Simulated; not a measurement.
**Run report: BN₃H₇F, nudged elastic band (part 2 of 2)**

BN₃H₇F; RHF/6-31G*. The run did not end well. It belongs to a series of runs on one base structure; here: band between the two ends.

Geometry of the input (Å):
```
B  -0.5901  -0.2490  -0.6087
F  -1.3629  0.2140  0.3948
N  0.6860  0.3141  -0.7654
H  1.0080  1.0429  -0.1625
H  1.3253  0.0422  -1.4753
N  -1.1393  -1.2674  -1.4189
H  -2.0498  -1.6312  -1.2546
H  -0.6642  -1.6851  -2.1847
N  0.6282  2.5261  1.5732
H  0.3748  3.4772  1.3812
H  1.0363  2.5060  2.4890
H  -0.2206  1.9927  1.6099
```

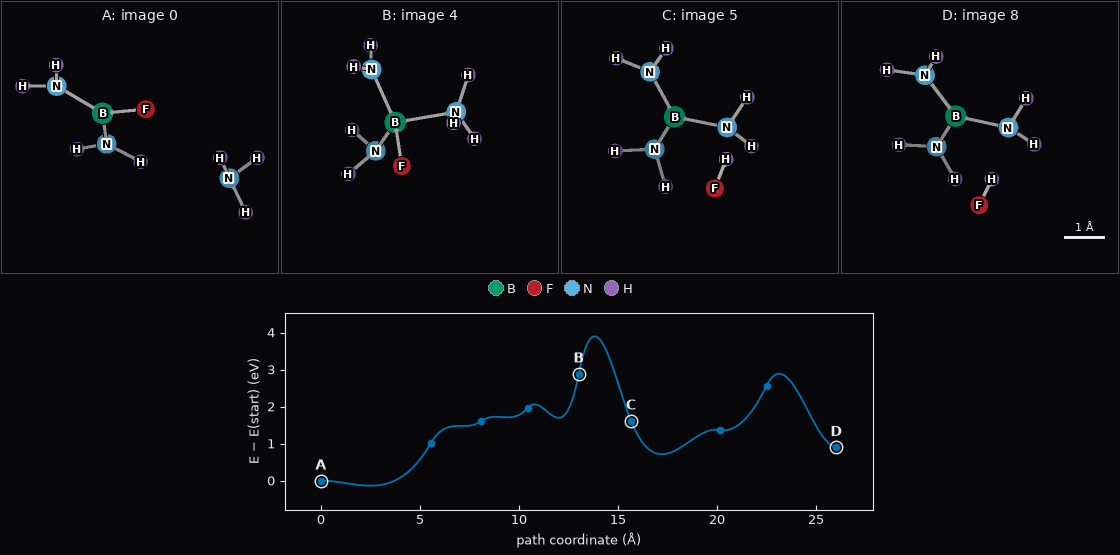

Images of the last band (counted from 0; ball-and-stick, seen at a tilt) above the energy along the path; the line is a cubic interpolation that uses the forces. The highest image is number 4, 2.892 eV above the start and 1.986 eV above the end; the end lies 0.906 eV above the start. The path is 26.03 Å long. The band had not converged after 60 iterations.

```
Unfinished report: {"positions_ang":[[0.07819688122797777,0.40159886153522617,0.02795025260997748],[0.2943921431786246,-0.186729938941017,1.44090538148877],[1.4562504857519571,0.4553580925279155,-0.6083479484798437],[1.4902076769472843,0.33946334773918085,-1.599190042383464],[1.7454676944525556,-0.4780311942667932,-0.30459558018147764],[-1.120587801189043,-0.04202033862383306,-0.784634037217223],[-1.074351921668109,0.4885123314360859,-1.727571426604707],[-1.695092113118287,-0.8966961072460493,-0.40811607237725867],[-0.47194906214024457,1.6854811630109474,0.7520930295149821],[-1.181824704617955,2.191388628267016,0.2764151966010725],[0.3306784099462719,2.2273044087167815,1.0011008805894903],[-0.8196846887710312,1.09696973584454,1.51199037643968]],"unchecked":["starts","cluster_reference","orbital_swaps","neighbouring_geometries","increment"],"mean_field":{"relativity":"none","state":{"energy":{"ev":-7934.43714404185,"hartree":-291.5851868888778},"converged":true,"gradient_ev":0.000012767396618777897,"stability":{"kind":"minimum","curvature_ev":35.381149186921014},"curvature_floor_ev":0.00030000000000000003,"spin_squared":3.552713678800501e-15},"others":[],"fillings":{"estimated":0,"unestimated":0,"tried":0,"untried":0,"excluded_magnetic_sites":0},"n_dropped_functions":0,"n_trapped_functions":0,"passes":{"evaluations":4,"products":29},"factors":{"origin":"Cholesky decomposition","count":1015,"bound_ev":0.0005990702458023108},"gradient_stop_ev":0.00009,"reference_kind":"stationary","symmetry":{"irreps":["A"],"axes":[[0.9959194980643528,0.017777134416183598,0.08847783263166177],[-0.007373004100587582,0.9931568311836748,-0.11655534086318926],[-0.08994438384790977,0.11542738914638266,0.989235323696576]],"occupied":[{"A":21},{"A":21}]},"held":{"pivots":1015,"left_out":0,"joined":0},"density_repulsion":{"missed_ev":0.0000422236109262101,"excess_ev":3.762297487535675e-9,"most_excess_ev":0.0001134,"are_drawn_again":false,"n_first_factors":1015,"energy_change_ev":0.0,"n_dropped_ends":0}},"factors":{"origin":"Cholesky decomposition","count":1015,"bound_ev":0.0005990702458023108},"n_frozen":0,"n_occupied":[21,21],"n_virtual":[68,68],"reference":{"ev":-7934.43714404185,"hartree":-291.5851868888778},"total":{"ev":-7934.43714404185,"hartree":-291.5851868888778},"forces_ev_per_angstrom":[[0.08146680953656536,-1.3841974689355496,0.5261144462362856],[0.05514750841064494,-1.3939106100906582,-2.150207105038757],[-0.5259632082281964,-1.2154782104699562,1.0788435169605641],[-0.4519733717573642,0.43009920899599996,-0.37201283482575803],[0.5527253430476253,0.8560519833157499,0.011582987303230985],[0.2780662960910889,-0.7364908588674324,0.5782167579346179],[-1.309415813427421,-2.959857440549116,2.336051233830541],[1.554759354076288,2.966953314989125,-2.7079572579032547],[0.2444369023428266,0.8124461769526166,0.24901695024553713],[-0.16510370399797014,0.37809761920559265,-0.07595370111056413],[-0.2445585642897319,0.5198001914250421,0.6391656332011528],[-0.06958755180587858,1.7264860940284223,-0.11286062683449109]],"charge_distribution":{"dipole_moment_e_ang":[-0.5490960903973068,0.5350586851949425,-0.14512948919462135],"mulliken_charges_e":[0.9476890500143069,-0.5645856689480198,-0.9577467793231014,0.314317261507303,0.32565736932948064,-1.0613460366728447,0.3356519427856901,0.361963303635925,-0.9413770934038048,0.39226508681832917,0.40913179346766326,0.4383797707890792],"lowdin_charges_e":[-0.4951199959633099,-0.1841598176514463,-0.4340743750592635,0.21937541279839312,0.24769770441982852,-0.49812438730954334,0.26845752191545535,0.2797677846221521,-0.24538700608242525,0.2581194351088073,0.2789949770928679,0.30445274610846595]},"n_threads":1,"memory_gib":1.7045454550534487,"seconds":{"hamiltonian":1.341176275,"orbitals":0.0,"second_order":0.0,"solver_start":0.0,"cycles":0.0,"cycle":0.0,"perturbative":0.0,"full_ci_increment":0.0,"forces":0.0}}
this run last wrote the band of iteration 60 to [file]
Error: NEB band did not converge after 60 iterations: max|band force component| = 5.19e0 eV/Å (threshold 5.0e-2); raise `neb.max_iterations` in a new run, which can start from the last band evaluated (`neb.initial_path`, with `crystal.atoms` and `neb.final_atoms` set to its first and last images), add images, or start from endpoints closer to local minima. Where this run's directory can be resumed (`checkpoint.write`), a resume goes on for up to `neb.max_iterations` more; to start a new run from the last band, take its images' positions from the `neb_iteration` event of iteration 60 (`data.images[].positions_ang`), in the event stream of the run that computed that iteration (not this run's, if it was resumed behind it). With `checkpoint.write`, `steps/00-neb/state/checkpoint.json` in the run directory holds the last saved band, under `neb.evaluated.images[].positions_ang` (a band under a hybrid functional on support functions is neither saved nor resumed: `neb.initial_path` says where its path is): check the last entry of `neb.iterations` there, which is earlier than 60 if that iteration was not saved or its write failed. If the band's step has no `state` directory and holds `state.next`, a write was cut short, and the file is under `state.next` instead (behind a loss of power it can be under `state.prev`)
this run wrote the band of iteration 60 to [file] as well, whether or not its events were kept: a new run's `neb.initial_path` can list its `images[].positions_ang`
a run's events are kept only if it was started with --events-out <file>, and are in that file
```

The last band as extended XYZ (Å, eV, eV/Å):
```
12
Properties=species:S:1:pos:R:3:forces:R:3 image=0 energy=-7937.32884
B    -0.5901   -0.2490   -0.6087    0.0148  -0.0053  -0.0140
F    -1.3629    0.2140    0.3948   -0.0178   0.0096   0.0191
N     0.6860    0.3141   -0.7654   -0.0025  -0.0020  -0.0038
H     1.0080    1.0429   -0.1625   -0.0024  -0.0027  -0.0026
H     1.3253    0.0422   -1.4753    0.0037   0.0008  -0.0021
N    -1.1393   -1.2674   -1.4189    0.0042   0.0017   0.0027
H    -2.0498   -1.6312   -1.2546    0.0028   0.0025   0.0008
H    -0.6642   -1.6851   -2.1847   -0.0013  -0.0043  -0.0023
N     0.6282    2.5261    1.5732   -0.0006   0.0050   0.0051
H     0.3748    3.4772    1.3812    0.0019  -0.0030   0.0003
H     1.0363    2.5060    2.4890    0.0003  -0.0032  -0.0028
H    -0.2206    1.9927    1.6099   -0.0031   0.0008  -0.0005
12
Properties=species:S:1:pos:R:3:forces:R:3 image=1 energy=-7936.31810
B    -0.0342    0.2593    0.1424   -0.6529  -0.7553  -0.1920
F    -0.1049   -0.3936    1.3734   -0.1517  -0.0562   0.1763
N     1.2875    0.0912   -0.5046    0.6745   0.1723  -0.4821
H     1.3859   -0.5733   -1.2446   -0.5762   0.1137  -0.2280
H     2.0237   -0.1576    0.1224   -0.0023   0.2014   0.4321
N    -1.3197    0.1337   -0.6419   -0.1562  -0.4920  -0.2802
H    -1.6242   -0.7759   -0.8501   -0.3246  -1.5670   0.9385
H    -1.2660    0.4227   -1.5801    0.5610   1.3787  -0.9765
N    -0.2681    1.8377    0.6030    0.7647   1.0452   0.4636
H    -0.9573    2.2647    0.0053    0.1738  -0.0953   0.1698
H     0.5657    2.4129    0.6237   -0.3322  -0.2096   0.0971
H    -0.6568    1.7607    1.5290    0.0221   0.2639  -0.1186
12
Properties=species:S:1:pos:R:3:forces:R:3 image=2 energy=-7935.72614
B    -0.0659    0.2432   -0.0595    0.1496  -0.2224  -0.2998
F     0.0535   -0.5275    1.1389   -0.7894  -0.7812  -0.6425
N     1.2186    0.3622   -0.7609    0.6358   0.9612   0.3073
H     1.4161   -0.5792   -1.0164    0.4207  -0.2663  -0.4249
H     1.9438    0.6432   -0.1223    0.2104  -0.1829  -0.2006
N    -1.1434   -0.0192   -1.0271   -0.4112  -0.1433   0.6091
H    -0.9792    0.4323   -1.9881   -1.3483  -2.1757   2.6483
H    -1.8792   -0.6966   -0.6880    1.2330   1.8184  -2.1636
N    -0.3499    1.6875    0.8475    0.1778   0.2434   0.1008
H    -1.1808    2.2022    0.6287    0.0489   0.0832  -0.1736
H     0.4471    2.2959    0.8895   -0.1347   0.2174  -0.0779
H    -0.4491    1.2385    1.7357   -0.1925   0.4481   0.3173
12
Properties=species:S:1:pos:R:3:forces:R:3 image=3 energy=-7935.36515
B     0.0344    0.1539    0.0341   -0.1044  -0.5835  -0.4426
F     0.1899   -0.6412    1.1608    0.2418  -0.7410   0.0536
N     1.2282    0.3403   -0.7263   -1.1570   0.0354  -0.8428
H     1.3264    0.4489   -1.6896   -0.8158   0.0284  -1.1538
H     2.0657    0.5007   -0.3505    3.6704   0.4652   2.1514
N    -1.1382   -0.1114   -0.7985   -0.4204  -0.4900   3.6208
H    -1.2684   -0.8247   -1.3918    0.6786  -4.2307  -1.3274
H    -1.5478    0.5105   -1.3435   -1.7083   4.7772  -1.9991
N    -0.4252    1.5658    1.0017    0.6654  -0.3513   0.2601
H    -1.3222    1.8981    0.6970   -0.0177   0.0873   0.7702
H     0.2500    2.2873    1.0613    0.2565   0.8930  -0.7403
H    -0.3612    1.1544    1.9234   -1.2890   0.1100  -0.3502
12
Properties=species:S:1:pos:R:3:forces:R:3 image=4 energy=-7934.43714
B     0.0782    0.4016    0.0279    0.0815  -1.3842   0.5261
F     0.2944   -0.1867    1.4409    0.0551  -1.3939  -2.1502
N     1.4563    0.4554   -0.6083   -0.5260  -1.2155   1.0788
H     1.4902    0.3395   -1.5992   -0.4520   0.4301  -0.3720
H     1.7455   -0.4780   -0.3046    0.5527   0.8561   0.0116
N    -1.1206   -0.0420   -0.7846    0.2781  -0.7365   0.5782
H    -1.0744    0.4885   -1.7276   -1.3094  -2.9599   2.3361
H    -1.6951   -0.8967   -0.4081    1.5548   2.9670  -2.7080
N    -0.4719    1.6855    0.7521    0.2444   0.8124   0.2490
H    -1.1818    2.1914    0.2764   -0.1651   0.3781  -0.0760
H     0.3307    2.2273    1.0011   -0.2446   0.5198   0.6392
H    -0.8197    1.0970    1.5120   -0.0696   1.7265  -0.1129
12
Properties=species:S:1:pos:R:3:forces:R:3 image=5 energy=-7935.70852
B     0.0251    0.6462   -0.5025   -0.2817   1.1856   0.3768
F    -0.1984   -0.1620    2.4759   -0.1311  -1.0866   1.4076
N     1.4132    0.5945   -0.9315   -0.6465  -1.0275   1.1355
H     1.5913   -0.2479   -1.4374    0.0794   0.0558  -0.6292
H     1.9731    0.4798   -0.1054    0.3364   0.5079  -0.0542
N    -1.0629    0.1653   -1.2201   -0.2091  -0.7288  -1.1909
H    -0.9406   -0.2416   -2.1263   -0.3140  -0.0227   0.2663
H    -2.0141    0.2957   -0.9455    0.2411  -0.0858  -0.1359
N    -0.3385    1.3731    0.7242    0.1283   1.2612  -1.0250
H    -1.2429    1.7836    0.7731   -0.3685   0.2105  -0.5170
H     0.3133    2.0745    0.9804    0.4525   0.3035   0.2986
H    -0.4869    0.5215    1.8930    0.7131  -0.5733   0.0674
12
Properties=species:S:1:pos:R:3:forces:R:3 image=6 energy=-7935.96115
B    -0.3681    0.7902   -0.5103   -0.2520  -0.2667  -0.1342
F     1.7948   -0.6752    2.6746   -0.2037  -0.0874  -0.2288
N     0.6676    0.0770    0.2266    0.4058   0.3547  -0.4202
H     1.2727   -0.4318   -0.3950   -0.1370  -0.0936   0.1997
H     1.2366    0.7201    0.7504   -0.0180  -0.1848  -0.0417
N    -0.9815    0.2181   -1.6998   -0.0722  -0.0063   0.4767
H    -1.4744    0.9052   -2.2368   -0.2011  -0.3247   0.0225
H    -1.5463   -0.6018   -1.5508    0.3487   0.1584  -0.3168
N    -0.7581    2.0788   -0.0866    0.0054   0.3725   0.4020
H    -1.6726    2.4274   -0.2612   -0.0100   0.0670  -0.2355
H    -0.3479    2.5221    0.7054    0.0544   0.0105   0.0180
H     1.2090   -0.7476    1.9614    0.0797   0.0004   0.2585
12
Properties=species:S:1:pos:R:3:forces:R:3 image=7 energy=-7934.76490
B    -0.3397    0.8372   -0.3491   -0.4126   0.3194   0.1113
F     1.0514   -0.6328    2.7364    0.3871  -0.5858   1.4418
N     0.9012    0.0934   -0.4274   -1.1078  -0.0870   0.7803
H     0.6961   -0.8663   -0.5967    0.8462  -0.2752  -0.2228
H     1.8598    0.3242   -0.3180   -0.0605   0.1761   0.3030
N    -1.4025    0.1986   -1.1023    0.0188   0.4874  -1.5733
H    -1.9437    0.6583   -1.8276   -0.7383   0.8154   1.6906
H    -0.7955   -0.1830   -1.7501    0.9078  -2.4068  -1.4039
N    -0.6561    1.9870    0.4024   -1.3035   2.4290  -1.9948
H    -1.1489    2.7421   -0.1657    0.8709  -1.9763   1.7820
H    -0.0326    2.3989    1.0285    0.9628   0.5384   0.6727
H     0.8422   -0.2749    1.9474   -0.3709   0.5655  -1.5869
12
Properties=species:S:1:pos:R:3:forces:R:3 image=8 energy=-7936.42303
B     0.0272    0.5960   -0.5032    0.0034  -0.0035   0.0015
F    -0.6897    0.2985    2.7032   -0.0019   0.0007   0.0015
N     1.3420    0.0704   -0.6066   -0.0106   0.0020  -0.0020
H     1.5363   -0.7857   -1.0741    0.0027  -0.0005  -0.0011
H     2.0756    0.3483    0.0050    0.0015   0.0000   0.0014
N    -1.0583    0.0450   -1.2323    0.0034   0.0013   0.0009
H    -0.9867   -0.8131   -1.7299   -0.0011   0.0012  -0.0009
H    -2.0002    0.3311   -1.0908    0.0007  -0.0021   0.0013
N    -0.2139    1.7312    0.3854    0.0012   0.0022  -0.0024
H    -1.0168    2.2929    0.1879   -0.0002  -0.0006   0.0006
H     0.5679    2.3260    0.5708   -0.0005  -0.0011   0.0016
H    -0.5516    0.8422    1.9627    0.0015   0.0005  -0.0024
```

Outcome:

- outcome: not converged
- highest image above the start (band not converged): 2.892 eV
- highest image above the end: 1.986 eV
- hardware: 1 thread of Arm Neoverse V2, 24 GiB of memory available, shared host
- wall time: 10 min
- peak memory: 0.18 GiB

Diagnosis:

The run did not converge: “NEB band did not converge after 60 iterations: max|band force component| = 5.19e0 eV/Å (threshold 5.0e-2); raise `neb.max_iterations` in a new run, which can start from the last band evaluated (`neb.initial_path`, with `crystal.atoms` and `neb.final_atoms` set to its first and last images), add images, or start from endpoints closer to local minima …” Its last values aren't those of a finished run.
